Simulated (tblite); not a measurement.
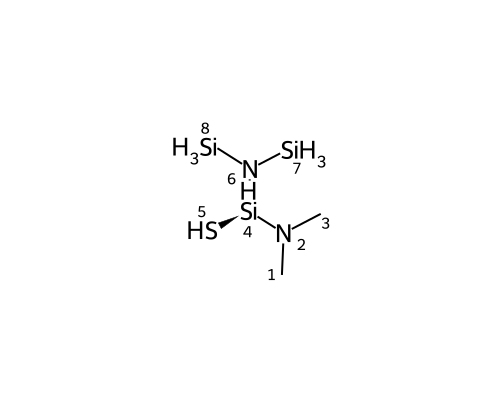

A structural formula, with wedges where it has stereocentres; small numbers name the atoms. The configuration is that of a computed structure (GFN2-xTB).

Give the R/S and E/Z labels.

Answer. Si4: R.

Time and hardware: the GFN2-xTB harmonic vibrations run behind this (22 atoms in its input) took 4.9 s on one thread of Intel Xeon at 2.5 GHz, with a peak memory of 0.19 GiB. The host was shared, so the time is rough.
